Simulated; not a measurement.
# Na2Cd: one candidate structure, part 4 of 4

Aim: relax Na2Cd from this start, rutile type (P4_2/mnm, No. 136), and see where it ends.

DFT PBE, scalar-relativistic, plane waves, PAW. Earlier steps stand in the parts before.

### 5 Full relaxation

input.yaml reads:

```yaml
crystal:
  lattice:
    - [8.1463403548, 0.0, 0.0]
    - [0.0, 8.1463403548, 0.0]
    - [0.0, 0.0, 3.3533415377]
  atoms:
    - { symbol: Na, position: [0.2659589745, 0.2659589745, 0.0] }
    - { symbol: Na, position: [0.2340410255, 0.7659589745, 0.5] }
    - { symbol: Na, position: [0.7340410255, 0.7340410255, 0.0] }
    - { symbol: Na, position: [0.7659589745, 0.2340410255, 0.5] }
    - { symbol: Cd, position: [0.0, 0.0, 0.0] }
    - { symbol: Cd, position: [0.5, 0.5, 0.5] }
basis:
  ecutwfc: 420
kpoints:
  mp_grid: { grid: [6, 6, 12] }
hamiltonian:
  xc: pbe
scf:
  occupations: { method: gaussian, width: 0.1 }
output:
  forces: true
  stress: true
  eigenvalues: true
relax:
  adjacent_minimum: "off"
  f_tol: 0.01
  max_steps: 80
  cell: { stress_tol: 0.05 }
```

Started as:

```sh
$ dft run input.yaml --threads 1 --pin off --max-ram 2560MiB --backend cpu --events-out ev --progress --plain --runs-dir out
```

The program printed:

```text
Warning: RAYON_NUM_THREADS=1 ignored (pool sized by the plan → 1); use --threads N
Engine: dft, aarch64-unknown-linux-gnu
Pseudopotentials: kind: paw
Pseudopotential: Na, paw, valence charge 9, recommended cutoff 420 eV (normal), Na.paw
Pseudopotential: Cd, paw, valence charge 20, recommended cutoff 420 eV (normal), Cd.paw
Functional definition: PBE
  parameter kappa = 0.804
  parameter beta = 0.06672455060314922
  exchange = pbe_x(kappa = kappa, mu = beta*pi^2/3)
  correlation = pbe_c(beta = beta)
Crystal: 6 atoms, lattice volume = 222.537 Å³
Basis set: ecut = 420 eV, 4395 PW (Γ), exchange–correlation on 120×120×48 points (8 copies of the dense FFT grid, shifted against one another)
Bands: 46, of which v1, the nominal top of the filled ones, is band 38 counted from 1 (37 counted from 0)
Symmetry: 16 space group operations
Space group: P42/mnm (ITA 136), of the structure as read, at distance tolerance 6.1e-5 Å
k-points: 70 of 432
Non-local potential: Na, projectors of the file, l = 0: 3, l = 1: 2, l = 2: 1
Non-local potential: Cd, projectors of the file, l = 0: 3, l = 1: 2, l = 2: 2, l = 3: 1
PAW form: soft (Blöchl's): semilocal exchange-correlation on the pseudo side does not see the compensation charge
PAW one-centre angular grid: Na, 110 points (default); XC on 64 Gauss nodes
PAW one-centre angular grid: Cd, 590 points (default); XC on 64 Gauss nodes
Initial density: superposition of atomic densities (neutral atoms: chi_scale 0, normalization atom), corrected by the library's trained network
Initial wavefunctions: pseudopotential atomic-orbital guess
Functional: x = pbe(κ = 0.804, μ = 0.2195149727645171), c = pbe(β = 0.06672455060314922)
SCF iter   1: F=—  HF=-22454.204599 eV  |F-HF|=—  |Δ(HF+E_count)|=         —  Δρ=1.34e-3  dr2=1.14e-2  ethr=1.77e-3  ⟨swp⟩=8.7  Hψ=12868  notcnv=0
preconditioner: auto → LDOS  [metal: Δε(μ)=0.035 eV  Ē_g=9.344 eV  σ=0.100 eV  W_gap=0.20  n_scr=42 (ndim 8)  ℏωp=13.2 eV  f_vac=0.209  D(μ)=3.00/eV (n_scr^D=12)  β→1.0]
SCF iter   2: F=—  HF=-22454.204091 eV  |F-HF|=—  |Δ(HF+E_count)|=   5.08e-4  Δρ=5.62e-4  dr2=8.95e-4  ethr=1.50e-5  ⟨swp⟩=3.0  Hψ=6216  notcnv=0  defer=1
SCF iter   3: F=—  HF=-22454.204449 eV  |F-HF|=—  |Δ(HF+E_count)|=   3.57e-4  Δρ=5.92e-4  dr2=6.02e-4  ethr=1.18e-6  ⟨swp⟩=2.0  Hψ=5568  notcnv=0  defer=1
SCF iter   4: F=—  HF=-22454.204255 eV  |F-HF|=—  |Δ(HF+E_count)|=   1.94e-4  Δρ=1.59e-4  dr2=5.19e-5  ethr=7.92e-7  ⟨swp⟩=2.0  Hψ=5575  notcnv=0  defer=1
SCF iter   5: F=—  HF=-22454.204163 eV  |F-HF|=—  |Δ(HF+E_count)|=   9.18e-5  Δρ=4.04e-5  dr2=3.54e-6  ethr=6.84e-8  ⟨swp⟩=2.0  Hψ=5520  notcnv=0  defer=1
SCF iter   6: F=—  HF=-22454.204162 eV  |F-HF|=—  |Δ(HF+E_count)|=   3.24e-7  Δρ=8.77e-6  dr2=2.13e-7  ethr=4.66e-9  ⟨swp⟩=2.0  Hψ=5157  notcnv=0  defer=1
SCF iter   7: F=-22454.204163 eV  HF=-22454.204163 eV  |F-HF|=5.62e-9  |Δ(HF+E_count)|=   2.55e-7  Δρ=1.50e-6  dr2=6.75e-9  ethr=1.32e-10  ⟨swp⟩=8.9  Hψ=12634  notcnv=0
SCF 1 converged in 7 iterations: F = -22454.204163 eV  dr2 = 6.75e-9
relax step   1: F+E_penalty+E_count = -22454.20416264 eV  Δ(F+E_penalty+E_count) = +0.000e0 eV  max|allowed force component| = 1.193e-2 eV/Å  Δτ_max = 0.0000 Å  P = +0.073 GPa  Ω = 222.537 Å³  (7 SCF iters, dr2 threshold 1.00e-7 eV, accepted)
Crystal: 6 atoms, lattice volume = 223.308 Å³
Basis set: ecut = 420 eV, 4411 PW (Γ), exchange–correlation on 120×120×48 points (8 copies of the dense FFT grid, shifted against one another)
Initial density: handed on by an earlier stage of this run
Initial wavefunctions: those handed on with the density
iter 1 solved again at ethr=4.17e-7 eV; its pass at ethr=3.10e-3 eV (dr2=3.17e-4 eV) is discarded
SCF iter   1: F=—  HF=-22454.218454 eV  |F-HF|=—  |Δ(HF+E_count)|=         —  Δρ=3.72e-4  dr2=3.18e-4  ethr=4.17e-7  ⟨swp⟩=2.6  Hψ=15507  notcnv=0
preconditioner: auto → LDOS  [metal: Δε(μ)=0.056 eV  Ē_g=9.361 eV  σ=0.100 eV  W_gap=0.31  n_scr=42 (ndim 8)  ℏωp=13.1 eV  f_vac=0.205  D(μ)=2.96/eV (n_scr^D=12)  β→1.0]
SCF iter   2: F=—  HF=-22454.218327 eV  |F-HF|=—  |Δ(HF+E_count)|=   1.27e-4  Δρ=1.29e-4  dr2=4.03e-5  ethr=4.17e-7  ⟨swp⟩=2.0  Hψ=4560  notcnv=0
SCF iter   3: F=—  HF=-22454.218329 eV  |F-HF|=—  |Δ(HF+E_count)|=   2.23e-6  Δρ=1.37e-4  dr2=3.47e-5  ethr=5.30e-8  ⟨swp⟩=2.0  Hψ=5886  notcnv=0
SCF iter   4: F=—  HF=-22454.218318 eV  |F-HF|=—  |Δ(HF+E_count)|=   1.09e-5  Δρ=2.91e-5  dr2=1.77e-6  ethr=4.56e-8  ⟨swp⟩=2.0  Hψ=5852  notcnv=0
SCF iter   5: F=-22454.218318 eV  HF=-22454.218318 eV  |F-HF|=1.62e-8  |Δ(HF+E_count)|=   6.93e-8  Δρ=6.65e-6  dr2=8.00e-8  ethr=7.89e-10  ⟨swp⟩=6.0  Hψ=11434  notcnv=0
SCF 2 converged in 5 iterations: F = -22454.218318 eV  dr2 = 8.00e-8
relax step   2: F+E_penalty+E_count = -22454.21831792 eV  Δ(F+E_penalty+E_count) = -1.416e-2 eV  max|allowed force component| = 9.286e-3 eV/Å  Δτ_max = 0.0077 Å  P = +0.007 GPa  Ω = 223.308 Å³  energy of the carried Pulay correction = -6.734e-5 eV  (5 SCF iters, dr2 threshold 6.00e-7 eV, accepted)
Crystal: 6 atoms, lattice volume = 222.335 Å³
Basis set: ecut = 420 eV, 4379 PW (Γ), exchange–correlation on 120×120×48 points (8 copies of the dense FFT grid, shifted against one another)
iter 1 solved again at ethr=5.25e-6 eV; its pass at ethr=3.10e-3 eV (dr2=3.99e-3 eV) is discarded
SCF iter   1: F=—  HF=-22454.230464 eV  |F-HF|=—  |Δ(HF+E_count)|=         —  Δρ=1.32e-3  dr2=4.07e-3  ethr=5.25e-6  ⟨swp⟩=2.0  Hψ=16206  notcnv=0
preconditioner: auto → LDOS  [metal: Δε(μ)=0.003 eV  Ē_g=9.323 eV  σ=0.100 eV  W_gap=0.02  n_scr=46 (ndim 8)  ℏωp=13.2 eV  f_vac=0.210  D(μ)=3.12/eV (n_scr^D=12)  β→1.0]
SCF iter   2: F=—  HF=-22454.229822 eV  |F-HF|=—  |Δ(HF+E_count)|=   6.43e-4  Δρ=4.95e-4  dr2=7.29e-4  ethr=5.25e-6  ⟨swp⟩=2.1  Hψ=4609  notcnv=0
SCF iter   3: F=—  HF=-22454.229871 eV  |F-HF|=—  |Δ(HF+E_count)|=   4.95e-5  Δρ=5.67e-4  dr2=5.38e-4  ethr=9.59e-7  ⟨swp⟩=2.0  Hψ=5894  notcnv=0
SCF iter   4: F=—  HF=-22454.229667 eV  |F-HF|=—  |Δ(HF+E_count)|=   2.04e-4  Δρ=1.13e-4  dr2=3.41e-5  ethr=7.08e-7  ⟨swp⟩=2.0  Hψ=5744  notcnv=0
SCF iter   5: F=—  HF=-22454.229665 eV  |F-HF|=—  |Δ(HF+E_count)|=   2.32e-6  Δρ=1.82e-5  dr2=1.19e-6  ethr=4.48e-8  ⟨swp⟩=2.0  Hψ=4211  notcnv=0
SCF iter   6: F=-22454.229665 eV  HF=-22454.229665 eV  |F-HF|=8.55e-9  |Δ(HF+E_count)|=   2.86e-7  Δρ=2.35e-6  dr2=2.27e-8  ethr=7.89e-10  ⟨swp⟩=6.4  Hψ=11482  notcnv=0
SCF 3 converged in 6 iterations: F = -22454.229665 eV  dr2 = 2.27e-8
relax step   3: F+E_penalty+E_count = -22454.22966518 eV  Δ(F+E_penalty+E_count) = -1.135e-2 eV  max|allowed force component| = 4.276e-3 eV/Å  Δτ_max = 0.0281 Å  P = -0.003 GPa  Ω = 222.335 Å³  energy of the carried Pulay correction = +1.768e-5 eV  (6 SCF iters, dr2 threshold 6.00e-7 eV, accepted)
Crystal: 6 atoms, lattice volume = 222.026 Å³
Basis set: ecut = 420 eV, 4387 PW (Γ), exchange–correlation on 120×120×48 points (8 copies of the dense FFT grid, shifted against one another)
iter 1 solved again at ethr=3.95e-7 eV; its pass at ethr=3.10e-3 eV (dr2=3.00e-4 eV) is discarded
SCF iter   1: F=—  HF=-22454.232027 eV  |F-HF|=—  |Δ(HF+E_count)|=         —  Δρ=3.23e-4  dr2=2.94e-4  ethr=3.95e-7  ⟨swp⟩=2.4  Hψ=15780  notcnv=0
preconditioner: auto → LDOS  [metal: Δε(μ)=0.024 eV  Ē_g=9.319 eV  σ=0.100 eV  W_gap=0.14  n_scr=46 (ndim 8)  ℏωp=13.2 eV  f_vac=0.212  D(μ)=3.09/eV (n_scr^D=12)  β→1.0]
SCF iter   2: F=—  HF=-22454.231952 eV  |F-HF|=—  |Δ(HF+E_count)|=   7.50e-5  Δρ=7.45e-5  dr2=2.29e-5  ethr=3.87e-7  ⟨swp⟩=2.0  Hψ=4470  notcnv=0
SCF iter   3: F=—  HF=-22454.231915 eV  |F-HF|=—  |Δ(HF+E_count)|=   3.66e-5  Δρ=5.00e-5  dr2=5.44e-6  ethr=3.02e-8  ⟨swp⟩=2.0  Hψ=5060  notcnv=0
SCF iter   4: F=—  HF=-22454.231914 eV  |F-HF|=—  |Δ(HF+E_count)|=   7.64e-7  Δρ=3.24e-5  dr2=1.64e-6  ethr=7.16e-9  ⟨swp⟩=2.0  Hψ=5753  notcnv=0
SCF iter   5: F=-22454.231914 eV  HF=-22454.231914 eV  |F-HF|=2.52e-8  |Δ(HF+E_count)|=   5.56e-7  Δρ=5.51e-6  dr2=6.01e-8  ethr=1.69e-10  ⟨swp⟩=3.2  Hψ=13185  notcnv=0
SCF 4 converged in 5 iterations: F = -22454.231914 eV  dr2 = 6.01e-8
relax step   4: F+E_penalty+E_count = -22454.23191385 eV  Δ(F+E_penalty+E_count) = -2.249e-3 eV  max|allowed force component| = 4.097e-5 eV/Å  Δτ_max = 0.0070 Å  P = +0.019 GPa  Ω = 222.026 Å³  energy of the carried Pulay correction = +4.483e-5 eV  (5 SCF iters, dr2 threshold 1.29e-7 eV, accepted)
Crystal: 6 atoms, lattice volume = 222.378 Å³
iter 1 solved again at ethr=2.97e-8 eV; its pass at ethr=3.10e-3 eV (dr2=2.25e-5 eV) is discarded
SCF iter   1: F=—  HF=-22454.232011 eV  |F-HF|=—  |Δ(HF+E_count)|=         —  Δρ=7.29e-5  dr2=1.61e-5  ethr=2.97e-8  ⟨swp⟩=3.1  Hψ=13781  notcnv=0
preconditioner: auto → LDOS  [metal: Δε(μ)=0.023 eV  Ē_g=9.327 eV  σ=0.100 eV  W_gap=0.13  n_scr=46 (ndim 8)  ℏωp=13.2 eV  f_vac=0.212  D(μ)=3.09/eV (n_scr^D=12)  β→1.0]
SCF iter   2: F=—  HF=-22454.232005 eV  |F-HF|=—  |Δ(HF+E_count)|=   5.57e-6  Δρ=8.91e-5  dr2=1.46e-5  ethr=2.12e-8  ⟨swp⟩=2.0  Hψ=5891  notcnv=0
SCF iter   3: F=—  HF=-22454.231981 eV  |F-HF|=—  |Δ(HF+E_count)|=   2.41e-5  Δρ=2.10e-5  dr2=1.25e-6  ethr=1.92e-8  ⟨swp⟩=2.0  Hψ=5860  notcnv=0
SCF iter   4: F=—  HF=-22454.231969 eV  |F-HF|=—  |Δ(HF+E_count)|=   1.16e-5  Δρ=4.33e-6  dr2=8.03e-8  ethr=1.65e-9  ⟨swp⟩=2.0  Hψ=4035  notcnv=0
SCF iter   5: F=-22454.231969 eV  HF=-22454.231969 eV  |F-HF|=4.64e-9  |Δ(HF+E_count)|=   4.86e-9  Δρ=1.93e-6  dr2=7.01e-9  ethr=1.12e-11  ⟨swp⟩=2.9  Hψ=11696  notcnv=0
SCF 5 converged in 5 iterations: F = -22454.231969 eV  dr2 = 7.01e-9
relax step   5: F+E_penalty+E_count = -22454.23196937 eV  Δ(F+E_penalty+E_count) = -5.552e-5 eV  max|allowed force component| = 1.529e-3 eV/Å  Δτ_max = 0.0001 Å  P = +0.004 GPa  Ω = 222.378 Å³  energy of the carried Pulay correction = +1.395e-5 eV  (5 SCF iters, dr2 threshold 8.55e-9 eV, accepted)
Initial wavefunctions: pseudopotential atomic-orbital guess (no wavefunctions were taken with the density)
iter 1 solved again at ethr=3.72e-8 eV; its pass at ethr=3.10e-3 eV (dr2=2.83e-5 eV) is discarded
SCF iter   1: F=—  HF=-22454.225729 eV  |F-HF|=—  |Δ(HF+E_count)|=         —  Δρ=2.42e-4  dr2=3.05e-5  ethr=3.72e-8  ⟨swp⟩=3.1  Hψ=20408  notcnv=0
preconditioner: auto → LDOS  [metal: Δε(μ)=0.026 eV  Ē_g=9.328 eV  σ=0.100 eV  W_gap=0.15  n_scr=46 (ndim 8)  ℏωp=13.2 eV  f_vac=0.211  D(μ)=3.09/eV (n_scr^D=12)  β→1.0]
SCF iter   2: F=—  HF=-22454.231911 eV  |F-HF|=—  |Δ(HF+E_count)|=   6.18e-3  Δρ=2.69e-5  dr2=1.02e-5  ethr=3.72e-8  ⟨swp⟩=2.6  Hψ=3609  notcnv=0
SCF iter   3: F=—  HF=-22454.231898 eV  |F-HF|=—  |Δ(HF+E_count)|=   1.29e-5  Δρ=2.06e-5  dr2=3.60e-6  ethr=1.35e-8  ⟨swp⟩=1.9  Hψ=3401  notcnv=0
SCF iter   4: F=—  HF=-22454.231900 eV  |F-HF|=—  |Δ(HF+E_count)|=   2.56e-6  Δρ=1.09e-5  dr2=2.87e-7  ethr=4.74e-9  ⟨swp⟩=2.0  Hψ=3476  notcnv=0
SCF iter   5: F=—  HF=-22454.231901 eV  |F-HF|=—  |Δ(HF+E_count)|=   6.01e-7  Δρ=2.59e-6  dr2=2.20e-8  ethr=3.78e-10  ⟨swp⟩=2.0  Hψ=5340  notcnv=0
SCF iter   6: F=—  HF=-22454.231901 eV  |F-HF|=—  |Δ(HF+E_count)|=   1.59e-7  Δρ=1.31e-6  dr2=3.48e-9  ethr=2.90e-11  ⟨swp⟩=2.0  Hψ=4226  notcnv=0
SCF iter   7: F=—  HF=-22454.231901 eV  |F-HF|=—  |Δ(HF+E_count)|=   3.99e-9  Δρ=4.13e-7  dr2=1.55e-9  ethr=4.58e-12  ⟨swp⟩=2.0  Hψ=4191  notcnv=0
SCF iter   8: F=-22454.231901 eV  HF=-22454.231901 eV  |F-HF|=1.09e-11  |Δ(HF+E_count)|=   1.43e-9  Δρ=6.84e-8  dr2=4.84e-11  ethr=1.00e-12  ⟨swp⟩=3.3  Hψ=10443  notcnv=0
SCF 6 converged in 8 iterations: F = -22454.231901 eV  dr2 = 4.84e-11
relax step   6: F+E_penalty+E_count = -22454.23190116 eV  Δ(F+E_penalty+E_count) = +6.821e-5 eV  max|allowed force component| = 1.528e-3 eV/Å  Δτ_max = 0.0000 Å  P = +0.003 GPa  Ω = 222.378 Å³  stress off target by 3.20e-3 GPa  SCF on the basis re-selected at this cell (its energy is not comparable with the rows above)  (8 SCF iters)
basis re-selected at this cell: Δ(F+E_penalty+E_count) = +6.821e-5 eV, ΔP = -0.001 GPa vs the last step (what re-selecting the basis moved, of the pressure what is left beyond the Pulay correction that the steps carried, after the strain that the cell walked since its last selection, with what the two solves' SCF thresholds leave and, on support functions, any second-order correction that the steps lacked; it is no measure of the basis error at this ecutwfc). This SCF's stress stands 3.20e-3 GPa from its target on what of the cell is left free (relax.cell.stress_tol is 5.00e-2 GPa) and its largest allowed force component is 1.53e-3 eV/Å (relax.f_tol is 1.00e-2 eV/Å): within both
SCF converged after 8 iterations
Free energy (F): -22454.231901 eV
Harris-Foulkes:  -22454.231901 eV  (|F-HF|=1.09e-11)
Internal energy: -22454.216467 eV  (E = F + TS)
E sigma→0 (E₀):  -22454.224184 eV
Entropy (-TS):   -0.015434 eV (-2.572 meV/atom)
Fermi energy:    3.472081 eV
--- Per-component energies (eV) ---
  E_band       = -2126.455472
  E_kinetic    = 1490.722956
  E_local      = -15686.053319  (includes V_loc(G=0)·N_el)
  E_nonlocal   = 523.285986
  E_hartree    = 6711.074606
  E_xc         = -507.140713
  E_vxc        = -640.566904  (∫ρ·V_xc dr)
  E_paw        = -9216.288677  (= ΣΔE_a)
  E_vpaw       = -1235.993787  (= ΣTr[D̂ρ^β])
  E_aug_tail   = -0.000103  (compensation charges beyond the density's cutoff)
  E_ewald      = -5769.817204
  E_smearing   = -0.015434  (= −TS)
  E_closure    = -0.000000  (closes the sum)
  Σ components = -22454.231901   (vs F -22454.231901, Δ=0.00e0)
--- Forces (eV/Å), atoms counted from 1 ---
  atom   1  Na     0.00152809     0.00152809     0.00000000
  atom   2  Na    -0.00152809     0.00152809    -0.00000000
  atom   3  Na    -0.00152809    -0.00152809    -0.00000000
  atom   4  Na     0.00152809    -0.00152809     0.00000000
  atom   5  Cd     0.00000000    -0.00000000     0.00000000
  atom   6  Cd    -0.00000000     0.00000000     0.00000000
  max |Σ_I F_I| component: 4.34e-19 eV/Å
--- Stress (GPa, compression-positive) ---
        0.003204       0.000000      -0.000000
        0.000000       0.003204       0.000000
       -0.000000       0.000000       0.002846
  P = ⅓ Tr σ = 0.0031 GPa (0.031 kbar)
--- Band table (eV; the first three rows and the last of 70) ---
  k-point 0: bands = ["-99.3585", "-99.3585", "-60.4188", "-60.4188", "-60.4134", "-60.4134", "-60.3729", "-60.3729", "-49.5055", "-49.5054", "-49.5054", "-49.5054", "-21.4329", "-21.4306", "-21.4306", "-21.4281", "-21.4121", "-21.4110", "-21.4107", "-21.4107", "-21.4103", "-21.4083", "-21.4083", "-21.4064", "-5.5264", "-5.5254", "-5.2945", "-5.2732", "-5.2382", "-5.2347", "-5.0363", "-5.0363", "-5.0162", "-5.0162", "-1.6041", "-0.9442", "1.9236", "1.9236", "3.5054", "3.5054", "3.6509", "3.9605", "5.1694", "8.4308", "8.4308", "8.8527"]
  k-point 1: bands = ["-99.3585", "-99.3585", "-60.4188", "-60.4188", "-60.4134", "-60.4134", "-60.3736", "-60.3736", "-49.5052", "-49.5051", "-49.5051", "-49.5051", "-21.4323", "-21.4301", "-21.4301", "-21.4277", "-21.4160", "-21.4157", "-21.4157", "-21.4153", "-21.4114", "-21.4078", "-21.4078", "-21.4059", "-5.4833", "-5.4825", "-5.2906", "-5.2703", "-5.2350", "-5.2315", "-5.0592", "-5.0592", "-5.0382", "-5.0382", "-1.5043", "-0.8502", "2.0368", "2.0368", "3.6137", "3.6137", "3.7439", "4.0553", "5.2644", "8.5234", "8.5234", "8.9425"]
  k-point 2: bands = ["-99.3584", "-99.3584", "-60.4186", "-60.4186", "-60.4132", "-60.4132", "-60.3757", "-60.3757", "-49.5044", "-49.5043", "-49.5043", "-49.5043", "-21.4306", "-21.4297", "-21.4294", "-21.4294", "-21.4291", "-21.4286", "-21.4286", "-21.4264", "-21.4094", "-21.4062", "-21.4062", "-21.4045", "-5.3669", "-5.3661", "-5.2793", "-5.2622", "-5.2260", "-5.2230", "-5.1205", "-5.1205", "-5.0973", "-5.0973", "-1.2003", "-0.5619", "2.3706", "2.3706", "3.9320", "3.9320", "4.0232", "4.3408", "5.5412", "8.7934", "8.7934", "9.1822"]
  k-point 69: bands = ["-99.3580", "-99.3580", "-60.4180", "-60.4180", "-60.4126", "-60.4126", "-60.3841", "-60.3841", "-49.5011", "-49.5011", "-49.5011", "-49.5011", "-21.4854", "-21.4854", "-21.4853", "-21.4853", "-21.4224", "-21.4224", "-21.4224", "-21.4224", "-21.4002", "-21.4002", "-21.4000", "-21.4000", "-5.3558", "-5.3558", "-5.3247", "-5.3247", "-5.2357", "-5.2357", "-5.1884", "-5.1884", "-4.8986", "-4.8986", "2.1747", "2.1747", "3.0688", "3.0688", "4.7427", "4.7427", "5.2425", "5.2425", "7.6312", "7.6312", "7.9577", "7.9577"]
--- Relaxed structure (5 steps of the walk, 5 accepted, 1 SCFs on fresh bases) ---
  F+E_penalty+E_count = -22454.23190116 eV   max|allowed force component| = 1.528e-3 eV/Å   (the final SCF, on the basis selected at the relaxed cell)
  cell:  # Å, volume = 222.3780 Å³
    - [8.283702243683694, -1.3592355034504486e-33, -8.025961491478186e-33]
    - [-1.3592355034504486e-33, 8.283702243683694, 5.178040013144566e-34]
    - [-3.46364982269785e-33, 2.1314769459293753e-34, 3.240730503308056]
  atoms:
    - { symbol: Na, position: [0.2634563005918155, 0.2634563005918155, -3.821400792370716e-34] }
    - { symbol: Na, position: [0.23654369940818443, 0.7634563005918155, 0.5000000000000001] }
    - { symbol: Na, position: [0.7365436994081844, 0.7365436994081844, 3.4654297407798485e-34] }
    - { symbol: Na, position: [0.7634563005918155, 0.23654369940818443, 0.5000000000000001] }
    - { symbol: Cd, position: [3.576812668817498e-20, 1.0647256316480016e-19, 5.219836167900779e-35] }
    - { symbol: Cd, position: [0.5, 0.5, 0.5000000000000001] }
```

Run time: 2.8 min. Hardware: 1 thread of Arm Neoverse V2, shared host; peak memory 0.75 GiB.

Step by step:

```csv
step,E - E(step 1) (eV/cell),largest force component (eV/Å),pressure (GPa),volume (Å³)
1,0.0000,0.0119,0.07,222.54
2,-0.0142,0.0093,0.01,223.31
3,-0.0255,0.0043,0.00,222.34
4,-0.0278,0.0000,0.02,222.03
5,-0.0278,0.0015,0.00,222.38
6,-0.0277,0.0015,0.00,222.38
```

Step 1 is the start. Step 6 repeats the geometry before it on a plane-wave basis chosen anew for that cell, so its energy need not be comparable with the rows above.

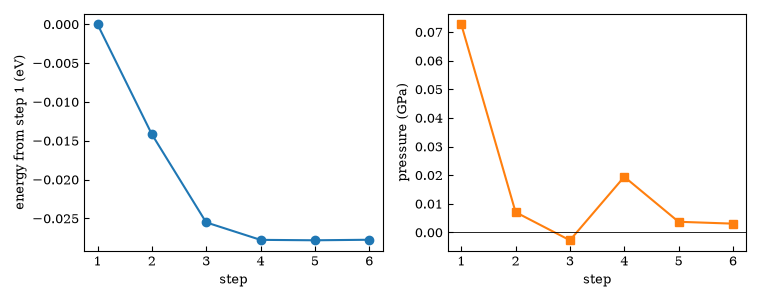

Energy and pressure along the relaxation.

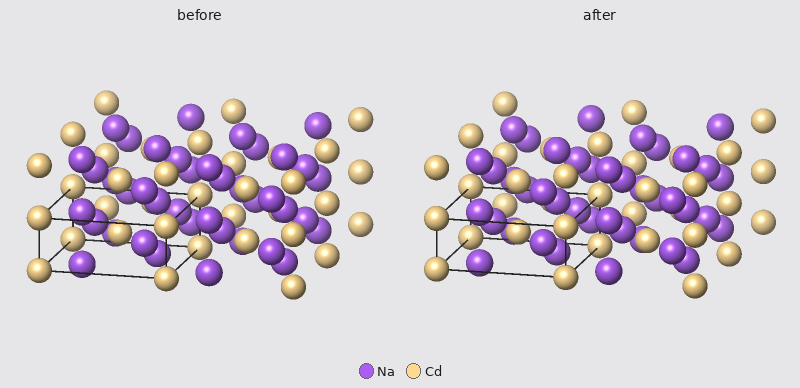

Before and after, at one scale.

|  | before | after | change |
| --- | --- | --- | --- |
| a (Å) | 8.146 | 8.284 | +1.7 % |
| b (Å) | 8.146 | 8.284 | +1.7 % |
| c (Å) | 3.353 | 3.241 | -3.4 % |
| volume (Å³/atom) | 37.09 | 37.06 | -0.1 % |
| shortest distance (Å) | 3.064 | 3.086 | +0.7 % |
| space group (0.01 Å) | P4_2/mnm | P4_2/mnm | same |

Forces and stress were held to the start's 16 operations: a distortion of lower symmetry was not tested.

### 6 Results

The summary covers parts 1 to 4. Changes of volume or cell count from the first structure of part 1.

Formation energies count from the elements, computed with the same settings in runs not shown here.

| quantity | value |
| --- | --- |
| cell | a = 8.284 Å, b = 8.284 Å, c = 3.241 Å, α = 90.00°, β = 90.00°, γ = 90.00° |
| space group | P4_2/mnm (No. 136) |
| volume | 37.06 Å³/atom |
| gap on the mesh | none (metal) |
| formation energy from the elements | +0.057 eV/atom |

The space group stayed P4_2/mnm, and from the first guess the volume went from 23.13 to 37.06 Å³/atom. The formation energy of +0.06 eV/atom is positive, so the elements lie lower than this structure; another structure of the compound can lie lower.
